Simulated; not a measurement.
```json
{"atom": "Sn", "x (Å)": "-0.8888", "y (Å)": "1.1962", "z (Å)": "0.2318"}
{"atom": "O", "x (Å)": "0.8300", "y (Å)": "-0.0592", "z (Å)": "-0.1907"}
{"atom": "C", "x (Å)": "1.4620", "y (Å)": "-1.0456", "z (Å)": "0.6092"}
{"atom": "C", "x (Å)": "-1.3916", "y (Å)": "0.1061", "z (Å)": "-1.4629"}
{"atom": "H", "x (Å)": "0.0998", "y (Å)": "-0.3777", "z (Å)": "-0.9540"}
{"atom": "Cl", "x (Å)": "-1.2967", "y (Å)": "0.5049", "z (Å)": "2.4140"}
{"atom": "Cl", "x (Å)": "0.1365", "y (Å)": "3.2578", "z (Å)": "0.4617"}
{"atom": "H", "x (Å)": "1.9840", "y (Å)": "-0.5491", "z (Å)": "1.4271"}
{"atom": "H", "x (Å)": "2.1877", "y (Å)": "-1.5877", "z (Å)": "0.0008"}
{"atom": "H", "x (Å)": "0.7359", "y (Å)": "-1.7479", "z (Å)": "1.0274"}
{"atom": "H", "x (Å)": "-1.5618", "y (Å)": "0.7725", "z (Å)": "-2.3118"}
{"atom": "H", "x (Å)": "-2.2969", "y (Å)": "-0.4704", "z (Å)": "-1.2528"}
```

A transition-state structure; geometry: PBE0-D4/def2-TZVP; core potentials replace the inner electrons of Sn.

Computed with RKS PBE0-D4/def2-TZVPP.

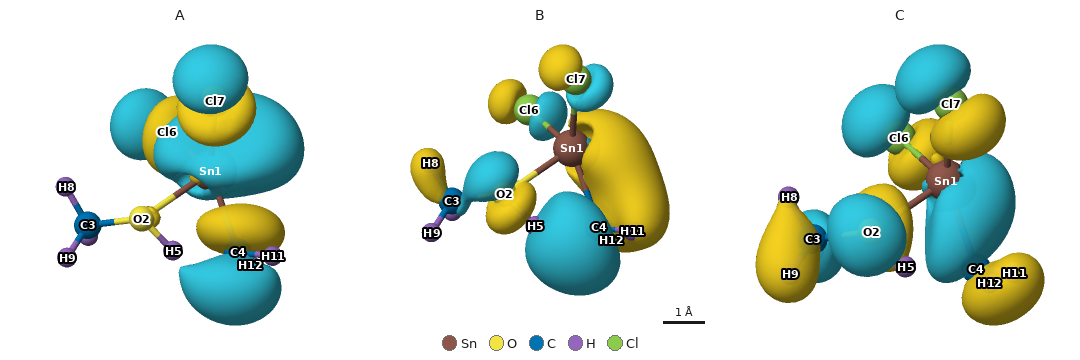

C₂H₆Cl₂OSn. Three frontier orbitals at ±0.08 Å⁻³ᐟ² (yellow and cyan are the two phases), in no order.

Order the three orbitals by energy and name them.

Answer. C is the HOMO−1 (−8.75 eV). Its weight (Hirshfeld) is mainly on O2 (about 25 %), C4 (about 15 %), Cl7 (about 15 %), Sn1 (about 10 %), Cl6 (about 10 %) and C3 (about 5 %). B is the HOMO (−6.83 eV). Its weight (Hirshfeld) is mainly on C4 (about 50 %), Sn1 (about 15 %), O2 (about 10 %) and H5 (about 5 %). A is the LUMO (−2.25 eV). It lies mainly on Sn1 (about 40 %), C4 (about 25 %), Cl7 (about 15 %) and Cl6 (about 15 %).

What is the HOMO–LUMO gap?

Answer. 4.58 eV between the orbital energies.

Timing: the PBE0-D4/def2-TZVPP run behind this (12 atoms in its input) took 15 s (wall time) on 2 threads of AMD EPYC 7R13. Launch command: `dft run in.yaml --threads 2 --pin off --events-out ev --progress --plain --max-ram 32768MiB --backend cpu`. The host was shared, and the program was a development build.
